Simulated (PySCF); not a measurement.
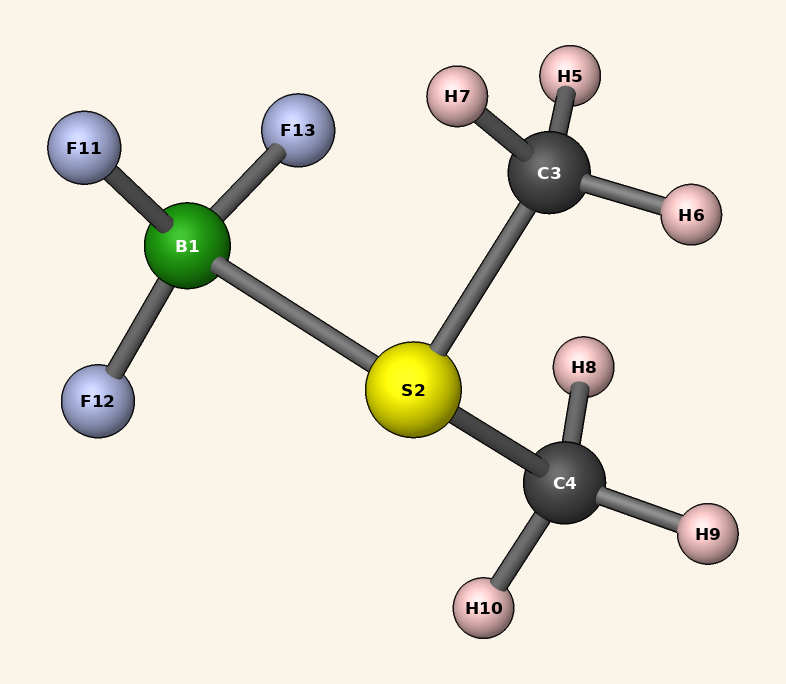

The questions are on isotropic NMR shieldings of the F atoms. Computed geometry: PBE0-D3(BJ)/def2-SVP optimisation. No frequency run is at hand to confirm it as a minimum. Method: GIAO PBE0/pcSseg-1 NMR shielding, non-relativistic, gas phase (PySCF 2.14.0).

Give the isotropic NMR shieldings of the F atoms atom by atom.

```tsv
atom	σ (ppm)
F11	314.6
F12	314.8
F13	330.3
```

Timing: the PBE0/pcSseg-1 NMR shielding run behind this (13 atoms in its input) took 23 s (wall time) on one thread of Arm Neoverse V1, with a peak memory of 0.89 GiB. The host was shared with other jobs, which can slow a run.
